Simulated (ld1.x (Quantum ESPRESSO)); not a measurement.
# Rhodium: generating and testing a PAW potential

Aim: build the potential from the settings below, then test how well it stands in for the atom: other configurations, scattering, ghost states and the plane-wave cutoff that it needs.

The numbers are computed with ld1.x (Quantum ESPRESSO) 7.5 (PBE, scalar-relativistic, spin-unpolarised reference atom).

## Step 1: The atom and the settings

The settings as typed:

- element: rhodium (Rh, Z = 45)
- type: PAW
- frozen core: [Ar] 3d10
- valence charge: 17
- reference configuration: 4s2 4p6 4d8 5s1 5p0
- partial waves: 4s (bound): rcut 1.25, rcutus 1.55 bohr; 5s (bound): rcut 1.25, rcutus 1.55 bohr; 4p (bound): rcut 1.45, rcutus 1.65 bohr; 5p (bound, empty): rcut 1.45, rcutus 1.65 bohr; 4d (bound): rcut 1.55, rcutus 2.00 bohr; 4d channel at 0.1 Ry: rcut 1.55, rcutus 2.00 bohr
- local potential: all-electron potential smoothed inside 1.70 bohr (lloc = -1)
- core correction: Bessel-smoothed model core inside 1.55 bohr
- augmentation charge: BESSEL, radius 1.15 bohr

## Step 2: Generating the potential

File Rh.in:

```
 &input
   title='Rh', zed=45., rel=1, dft='PBE', iswitch=3,
   config='[Kr] 4d8 5s1 5p0',
   nld=3, rlderiv=2.20, eminld=-8.0, emaxld=5.0, deld=0.04
 /
 &inputp
   pseudotype=3, lpaw=.true., tm=.true., lloc=-1, rcloc=1.70,
   nlcc=.true., new_core_ps=.true., rcore=1.55,
   which_augfun='BESSEL', rmatch_augfun=1.15,
   file_pseudopw='Rh.UPF', file_wfcaegen='ae.wfc', file_wfcncgen='nc.wfc', file_beta='beta', file_chi='chi', file_wfcusgen='us.wfc'
 /
6
4S  1  0   2.00   0.00  1.25  1.55  0.0
5S  2  0   1.00   0.00  1.25  1.55  0.0
4P  2  1   6.00   0.00  1.45  1.65  0.0
5P  3  1   0.00   0.00  1.45  1.65  0.0
4D  3  2   8.00   0.00  1.55  2.00  0.0
4D  3  2   0.00   0.10  1.55  2.00  0.0
 &test
   configts(1)='4s2 4p6 4d8 5s1 5p0'
 /
```

Run with:

```sh
$ ld1.x < Rh.in > Rh.out
```

Output in Rh.out (without the banner and most projector matrices):

```text
     Program LD1 v.7.5
     --------------------------- All-electron run ----------------------------

     Rh
     scalar relativistic calculation

     atomic number is 45.00
     dft =PBE   lsd =0 sic =0 latt =0  beta=0.20 tr2=1.0E-14
     Exchange-correlation= PBE
                           (   1   4   3   4   0   0   0)
     mesh =1233 r(mesh) =  98.82371 a.u. xmin = -7.00 dx = 0.01250
     1 Ry =  13.60569312 eV, c = 137.03599908

     n l     nl                  e(Ry)          e(Ha)          e(eV)
     1 0     1S 1( 2.00)     -1693.3289      -846.6645    -23038.9134
     2 0     2S 1( 2.00)      -245.4905      -122.7453     -3340.0684
     2 1     2P 1( 6.00)      -220.0045      -110.0023     -2993.3141
     3 0     3S 1( 2.00)       -43.8678       -21.9339      -596.8524
     3 1     3P 1( 6.00)       -35.4892       -17.7446      -482.8551
     4 0     4S 1( 2.00)        -6.0632        -3.0316       -82.4943
     4 1     4P 1( 6.00)        -3.7058        -1.8529       -50.4205
     3 2     3D 1(10.00)       -22.0941       -11.0470      -300.6054
     4 2     4D 1( 8.00)        -0.4366        -0.2183        -5.9401
     5 0     5S 1( 1.00)        -0.3160        -0.1580        -4.3000
     5 1     5P 1( 0.00)        -0.0625        -0.0313        -0.8508

     final scf error:  2.7E-15 reached in  34 iterations

     Etot =   -9568.237170 Ry,   -4784.118585 Ha, -130182.498656 eV

     Ekin =    9909.476171 Ry,    4954.738085 Ha,  134825.291786 eV
     Encl =  -23095.705631 Ry,  -11547.852816 Ha, -314233.083280 eV
     Eh   =    3894.991096 Ry,    1947.495548 Ha,   52994.053563 eV
     Exc  =    -276.998804 Ry,    -138.499402 Ha,   -3768.760725 eV

     normalization and overlap integrals

     s(1S/1S) =  1.000000  <r> =   0.0326  <r2> =    0.0014  r(max) =   0.0211
     s(2S/2S) =  1.000000  <r> =   0.1419  <r2> =    0.0237  r(max) =   0.1201
     s(2P/2P) =  1.000000  <r> =   0.1237  <r2> =    0.0187  r(max) =   0.0959
     s(3S/3S) =  1.000000  <r> =   0.3906  <r2> =    0.1746  r(max) =   0.3520
     s(3P/3P) =  1.000000  <r> =   0.3905  <r2> =    0.1772  r(max) =   0.3433
     s(4S/4S) =  1.000000  <r> =   0.9803  <r2> =    1.0896  r(max) =   0.8766
     s(4P/4P) =  1.000000  <r> =   1.0819  <r2> =    1.3435  r(max) =   0.9449
     s(3D/3D) =  1.000000  <r> =   0.3704  <r2> =    0.1640  r(max) =   0.2918
     s(4D/4D) =  1.000000  <r> =   1.5921  <r2> =    3.1759  r(max) =   1.1398
     s(5S/5S) =  1.000000  <r> =   3.3065  <r2> =   12.7169  r(max) =   2.6336
     s(5P/5P) =  1.000000  <r> =   5.3143  <r2> =   34.1679  r(max) =   3.9288

     ------------------------ End of All-electron run ------------------------

     --------------------- Generating PAW atomic setup --------------------

      Generating local potential from pseudized AE potential:
      Matching radius rcloc =   1.7000

      Local pseudo, rcloc= 1.679 Estimated cut-off energy=     8.99 Ry

      Computing core charge for nlcc:

       r > 1.56 : true rho core
      Core charge pseudized with two Bessel functions
      Integrated core pseudo-charge :   0.06
      Wfc-us  4S rcutus= 1.558  Estimated cut-off energy=    22.57 Ry
      Wfc-us  5S rcutus= 1.558  Estimated cut-off energy=    45.24 Ry
      Wfc-us  4P rcutus= 1.638  Estimated cut-off energy=    31.51 Ry
      Wfc-us  5P rcutus= 1.638  Estimated cut-off energy=    57.12 Ry
      Wfc-us  4D rcutus= 2.000  Estimated cut-off energy=    29.12 Ry
      Wfc-us  4D rcutus= 2.000  Estimated cut-off energy=    33.30 Ry

     Required augmentation: BESSEL   radius:    1.150000
     Suggested rho cutoff for augmentation:  74.54 Ry

     Estimated PAW energy = -469.639789 Ryd

     The PAW screened D coefficients
     6.58897     2.88310     0.00000     0.00000     0.00000     0.00000
     2.88310     1.01347     0.00000     0.00000     0.00000     0.00000
     0.00000     0.00000    -0.63666     0.18488     0.00000     0.00000
     0.00000     0.00000     0.18488     0.00061     0.00000     0.00000
     0.00000     0.00000     0.00000     0.00000    -0.58876    -0.32958
     0.00000     0.00000     0.00000     0.00000    -0.32958    -0.18036

     The PAW descreened D coefficients (US)
    -0.10578    -0.46491     0.00000     0.00000     0.00000     0.00000
    -0.46491    -0.48121     0.00000     0.00000     0.00000     0.00000
     0.00000     0.00000     0.66839    -0.58998     0.00000     0.00000
     0.00000     0.00000    -0.58998    -0.36668     0.00000     0.00000
     0.00000     0.00000     0.00000     0.00000     3.75081     2.43239
     0.00000     0.00000     0.00000     0.00000     2.43239     1.57685

     ------------------- End of pseudopotential generation -------------------

     [... the all-electron block is printed once more ...]


     Computing logarithmic derivative in   2.19703
     Computing logarithmic derivative in   2.19703
     Computing the partial wave expansion
     R is outside the sphere for l=    0 j= 0.00
     R is outside the sphere for l=    0 j= 0.00
     R is outside the sphere for l=    1 j= 0.00
     R is outside the sphere for l=    1 j= 0.00
     R is outside the sphere for l=    2 j= 0.00
     R is outside the sphere for l=    2 j= 0.00

     ---------------------- Testing the pseudopotential ----------------------

     Rh
     scalar relativistic calculation

     atomic number is 45.00   valence charge is 17.00
     dft = SLA  PW   PBX  PBC   lsd =0 sic =0 latt =0  beta=0.20 tr2=1.0E-14
     mesh =1233 r(mesh) =  98.82371 xmin = -7.00 dx = 0.01250

     n l     nl             e AE (Ry)        e PS (Ry)    De AE-PS (Ry)
     1 0     4S   1( 2.00)       -6.06322       -6.06319       -0.00003
     2 1     4P   1( 6.00)       -3.70584       -3.70580       -0.00003
     3 2     4D   1( 8.00)       -0.43659       -0.43658       -0.00001
     2 0     5S   1( 1.00)       -0.31604       -0.31604       -0.00000
     3 1     5P   1( 0.00)       -0.06254       -0.06253       -0.00000

     eps = 6.7E-15  iter =  7

     Etot =   -9568.237170 Ry,   -4784.118585 Ha, -130182.498656 eV
     Etotps =  -469.639768 Ry,    -234.819884 Ha,   -6389.774564 eV

     Ekin =     300.732011 Ry,     150.366005 Ha,    4091.667453 eV
     Encl =    -683.500074 Ry,    -341.750037 Ha,   -9299.492253 eV
     Ehrt =     190.127391 Ry,      95.063696 Ha,    2586.814941 eV
     Ecxc =    -276.999097 Ry,    -138.499548 Ha,   -3768.764705 eV
     (Ecc =      -0.026949 Ry,      -0.013474 Ha,      -0.366659 eV)

     ---------------------- End of pseudopotential test ----------------------
```

Run time: 2.3 s. Hardware: 1 thread of Neoverse-V1, shared host. This counts the later configuration tests of the new file too.

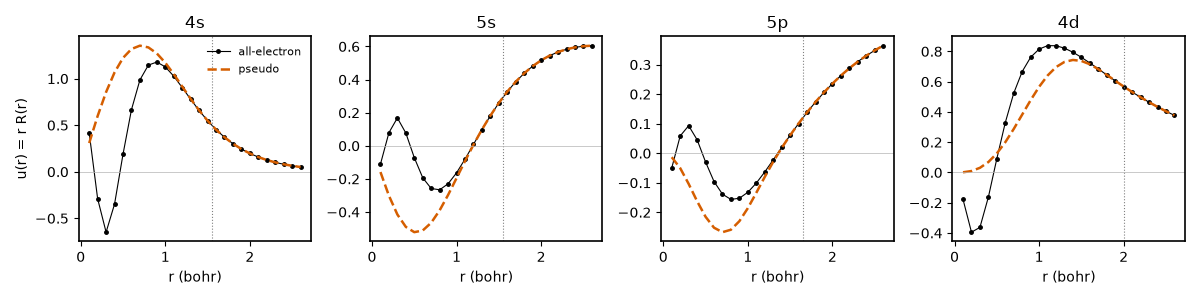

All-electron and pseudo partial waves (4s, 5s, 5p, 4d), with the matching radii dotted. The curves join 26 sampled radii, too few to resolve the innermost nodes.

## Step 3: Configuration tests

File Rh.test.in:

```
 &input
   title='Rh', zed=45., rel=1, dft='PBE', iswitch=2,
   config='[Kr] 4d8 5s1 5p0'
 /
 &test
   file_pseudo='Rh.UPF', nconf=8,
   configts(1)='4s2 4p6 4d8 5s1 5p0',
   configts(2)='4s2 4p6 4d8 5s0 5p0',
   configts(3)='4s2 4p6 4d7 5s0 5p0',
   configts(4)='4s2 4p6 4d6 5s0 5p0',
   configts(5)='4s2 4p6 4d5 5s0 5p0',
   configts(6)='4s1 4p6 4d8 5s1 5p0',
   configts(7)='4s2 4p6 4d8 5s0.5 5p0',
   configts(8)='4s2 4p6 4d7 5s1 5p0'
 /
```

Run with:

```sh
$ ld1.x < Rh.test.in > Rh.test.out
```

Rh.test.out, the pseudopotential blocks:

```text
     ---------------------- Testing the pseudopotential ----------------------

     Rh
     scalar relativistic calculation

     atomic number is 45.00   valence charge is 17.00
     dft =SLA  PW   PBX  PBC   lsd =0 sic =0 latt =0  beta=0.20 tr2=1.0E-14
     mesh =1233 r(mesh) =  98.82371 xmin = -7.00 dx = 0.01250

     n l     nl             e AE (Ry)        e PS (Ry)    De AE-PS (Ry)
     1 0     4S   1( 2.00)       -6.06322       -6.06319       -0.00003
     2 1     4P   1( 6.00)       -3.70584       -3.70580       -0.00003
     3 2     4D   1( 8.00)       -0.43659       -0.43658       -0.00001
     2 0     5S   1( 1.00)       -0.31604       -0.31604       -0.00000
     3 1     5P   1( 0.00)       -0.06254       -0.06253       -0.00000

     eps = 6.7E-15  iter =  7

     Etot =   -9568.237171 Ry,   -4784.118586 Ha, -130182.498677 eV
     Etotps =  -469.639768 Ry,    -234.819884 Ha,   -6389.774564 eV

     Ekin =     300.732011 Ry,     150.366005 Ha,    4091.667453 eV
     Encl =    -683.500074 Ry,    -341.750037 Ha,   -9299.492254 eV
     Ehrt =     190.127391 Ry,      95.063696 Ha,    2586.814941 eV
     Ecxc =    -276.999097 Ry,    -138.499548 Ha,   -3768.764705 eV
     (Ecc =      -0.026949 Ry,      -0.013474 Ha,      -0.366659 eV)

     ---------------------- End of pseudopotential test ----------------------

     ---------------------- Testing the pseudopotential ----------------------

     Rh
     [...]
     n l     nl             e AE (Ry)        e PS (Ry)    De AE-PS (Ry)
     1 0     4S   1( 2.00)       -6.62848       -6.62781       -0.00067
     2 1     4P   1( 6.00)       -4.27358       -4.27289       -0.00070
     3 2     4D   1( 8.00)       -0.99835       -0.99839        0.00004
     2 0     5S   1( 0.00)       -0.79233       -0.79233        0.00000
     3 1     5P   1( 0.00)       -0.45522       -0.45524        0.00002

     eps = 9.9E-16  iter = 17

     Etot =   -9567.688836 Ry,   -4783.844418 Ha, -130175.038199 eV
     Etotps =  -469.091328 Ry,    -234.545664 Ha,   -6382.312661 eV
     dEtot_ae =       0.548335 Ry
     dEtot_ps =       0.548440 Ry,   Delta E=      -0.000105 Ry

     [...]
     ---------------------- End of pseudopotential test ----------------------

     ---------------------- Testing the pseudopotential ----------------------

     Rh
     [...]
     n l     nl             e AE (Ry)        e PS (Ry)    De AE-PS (Ry)
     1 0     4S   1( 2.00)       -7.60381       -7.60615        0.00234
     2 1     4P   1( 6.00)       -5.23634       -5.23906        0.00271
     3 2     4D   1( 7.00)       -1.89203       -1.89142       -0.00061
     2 0     5S   1( 0.00)       -1.44603       -1.44590       -0.00012
     3 1     5P   1( 0.00)       -1.01309       -1.01868        0.00559  !

     eps = 3.5E-15  iter = 18

     Etot =   -9566.254826 Ry,   -4783.127413 Ha, -130155.527503 eV
     Etotps =  -467.657439 Ry,    -233.828720 Ha,   -6362.803605 eV
     dEtot_ae =       1.982345 Ry
     dEtot_ps =       1.982329 Ry,   Delta E=       0.000016 Ry

     [...]
     ---------------------- End of pseudopotential test ----------------------

     ---------------------- Testing the pseudopotential ----------------------

     Rh
     [...]
     n l     nl             e AE (Ry)        e PS (Ry)    De AE-PS (Ry)
     1 0     4S   1( 2.00)       -8.71237       -8.71888        0.00651  !
     2 1     4P   1( 6.00)       -6.32630       -6.33452        0.00823  !
     3 2     4D   1( 6.00)       -2.90402       -2.90083       -0.00319
     2 0     5S   1( 0.00)       -2.18179       -2.18071       -0.00109
     3 1     5P   1( 0.00)       -1.66334       -1.69818        0.03485  !

     eps = 8.8E-15  iter = 14

     Etot =   -9563.865762 Ry,   -4781.932881 Ha, -130123.022630 eV
     Etotps =  -465.269848 Ry,    -232.634924 Ha,   -6330.318769 eV
     dEtot_ae =       4.371409 Ry
     dEtot_ps =       4.369920 Ry,   Delta E=       0.001489 Ry

     [...]
     ---------------------- End of pseudopotential test ----------------------

     ---------------------- Testing the pseudopotential ----------------------

     Rh
     [...]
     n l     nl             e AE (Ry)        e PS (Ry)    De AE-PS (Ry)
     1 0     4S   1( 2.00)       -9.92669       -9.93658        0.00989  !
     2 1     4P   1( 6.00)       -7.51698       -7.53208        0.01510  !
     3 2     4D   1( 5.00)       -4.01245       -4.00268       -0.00977  !
     2 0     5S   1( 0.00)       -2.98604       -2.98198       -0.00406
     3 1     5P   1( 0.00)       -2.38906       -2.51954        0.13048  !

     eps = 9.3E-15  iter = 20

     Etot =   -9560.415259 Ry,   -4780.207630 Ha, -130076.076148 eV
     Etotps =  -461.825011 Ry,    -230.912505 Ha,   -6283.449370 eV
     dEtot_ae =       7.821912 Ry
     dEtot_ps =       7.814758 Ry,   Delta E=       0.007154 Ry

     [...]
     ---------------------- End of pseudopotential test ----------------------

     ---------------------- Testing the pseudopotential ----------------------

     Rh
     [...]
     n l     nl             e AE (Ry)        e PS (Ry)    De AE-PS (Ry)
     1 0     4S   1( 1.00)       -7.06552       -7.04895       -0.01657  !
     2 1     4P   1( 6.00)       -4.68107       -4.66052       -0.02055  !
     3 2     4D   1( 8.00)       -1.30576       -1.31014        0.00438
     2 0     5S   1( 1.00)       -0.90090       -0.90110        0.00020
     3 1     5P   1( 0.00)       -0.52656       -0.52445       -0.00210

     eps = 6.7E-15  iter = 22

     Etot =   -9561.692595 Ry,   -4780.846297 Ha, -130093.455180 eV
     Etotps =  -463.102338 Ry,    -231.551169 Ha,   -6300.828293 eV
     dEtot_ae =       6.544576 Ry
     dEtot_ps =       6.537430 Ry,   Delta E=       0.007146 Ry

     [...]
     ---------------------- End of pseudopotential test ----------------------

     ---------------------- Testing the pseudopotential ----------------------

     Rh
     [...]
     n l     nl             e AE (Ry)        e PS (Ry)    De AE-PS (Ry)
     1 0     4S   1( 2.00)       -6.33314       -6.33275       -0.00038
     2 1     4P   1( 6.00)       -3.97705       -3.97664       -0.00041
     3 2     4D   1( 8.00)       -0.70578       -0.70579        0.00001
     2 0     5S   1( 0.50)       -0.54557       -0.54557       -0.00000
     3 1     5P   1( 0.00)       -0.24778       -0.24776       -0.00002

     eps = 6.5E-15  iter = 14

     Etot =   -9568.022625 Ry,   -4784.011312 Ha, -130179.579625 eV
     Etotps =  -469.425187 Ry,    -234.712593 Ha,   -6386.855033 eV
     dEtot_ae =       0.214546 Ry
     dEtot_ps =       0.214582 Ry,   Delta E=      -0.000035 Ry

     [...]
     ---------------------- End of pseudopotential test ----------------------

     ---------------------- Testing the pseudopotential ----------------------

     Rh
     [...]
     n l     nl             e AE (Ry)        e PS (Ry)    De AE-PS (Ry)
     1 0     4S   1( 2.00)       -6.92422       -6.92653        0.00230
     2 1     4P   1( 6.00)       -4.55651       -4.55911        0.00260
     3 2     4D   1( 7.00)       -1.22684       -1.22647       -0.00037
     2 0     5S   1( 1.00)       -0.89115       -0.89112       -0.00002
     3 1     5P   1( 0.00)       -0.52302       -0.52515        0.00212

     eps = 9.2E-15  iter = 16

     Etot =   -9567.419378 Ry,   -4783.709689 Ha, -130171.372032 eV
     Etotps =  -468.822113 Ry,    -234.411056 Ha,   -6378.649794 eV
     dEtot_ae =       0.817793 Ry
     dEtot_ps =       0.817656 Ry,   Delta E=       0.000138 Ry

     [...]
     ---------------------- End of pseudopotential test ----------------------
```

Energies count from the reference configuration 4s2 4p6 4d8 5s1 5p0; the error is all-electron less pseudo.

```tsv
valence configuration	charge	ΔE all-electron (eV)	error AE − PS (meV)
4s2 4p6 4d8 5s0 5p0	+1	7.460	-1.4
4s2 4p6 4d7 5s0 5p0	+2	26.971	+0.2
4s2 4p6 4d6 5s0 5p0	+3	59.476	+20
4s2 4p6 4d5 5s0 5p0	+4	106.423	+97
4s1 4p6 4d8 5s1 5p0	+1	89.043	+97
4s2 4p6 4d8 5s0.5 5p0	+0.5	2.919	-0.5
4s2 4p6 4d7 5s1 5p0	+1	11.127	+1.9
```

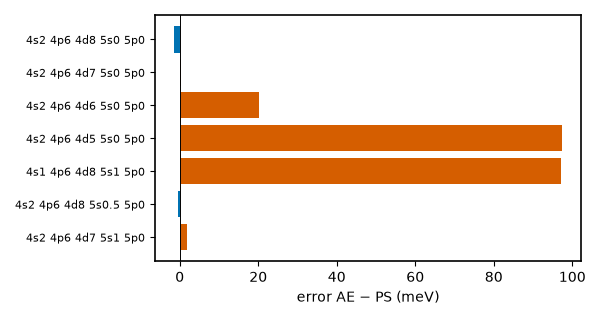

Error of the potential in each test configuration.

## Step 4: Logarithmic derivatives

Taken from the files of the generation run. The phase is arctan(r·u′/u) with u = r·R, unwrapped, with energies in Ry. A pole is an energy at which the radial function vanishes at the test radius. The pseudo phase is shifted by a multiple of π to meet the all-electron one at the reference energy. Levels narrower than the energy grid can be missing from the poles. Left out: p, where the overlap operator is not positive , so their phases aren't trusted. The last column is the largest difference on the grid between −1 and +1 Ry.

| channel | radius (bohr) | reference (Ry) | poles AE | poles PS | window around the reference with phases within 0.05 rad (Ry) | largest difference near zero (rad) |
| --- | --- | --- | --- | --- | --- | --- |
| s | 2.20 | -0.32 | -5.98, 4.53 | -5.98, 4.59 | the whole range | 0.001 |
| d | 2.20 | -0.44 | 0.27 | 0.27 | the whole range | 0.000 |

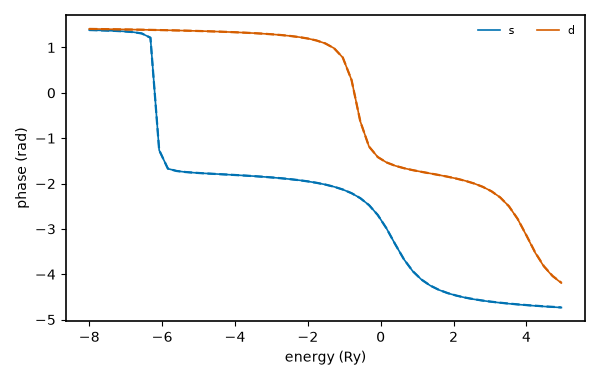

Phases by channel: all-electron solid, pseudo dashed.

## Step 5: Cutoff and ghost test in a Bessel basis

A separate test, outside the generator: the pseudo-atom's Hamiltonian at the reference potential is diagonalised in spherical Bessel functions j_l(qr) that vanish at 20 bohr, with q² up to the cutoff.

No cutoffs are read. The overlap operator is not positive in p (lowest eigenvalue -3.576), so the test is not defined there. The ghost test is not conclusive.

## Step 6: Outcome

| quantity | value |
| --- | --- |
| cutoffs | not determined |
| bound ghosts | not determined |
| largest test error (AE − PS) | +97 meV, for 4s2 4p6 4d5 5s0 5p0 |
| largest phase difference near zero energy, channels read | 0.001 rad |
| lowest eigenvalue of the overlap (Bessel basis) | -3.576 (p) |

In words: The overlap operator is not positive definite in p, so a plane-wave run would break down once the basis is large enough. The worst unpolarised test, 4s2 4p6 4d5 5s0 5p0, is off by 97 meV on 106.4 eV; by total energies transferability rates as fair. That test lies far up in energy; among those under 40 eV, nearer to bonding, the largest error is 1.9 meV. No cutoffs are read. Ghosts could not be judged. Near zero energy the phases of the channels with partial waves that could be evaluated agree within 0.001 rad. All of this concerns the isolated atom, not yet a solid.
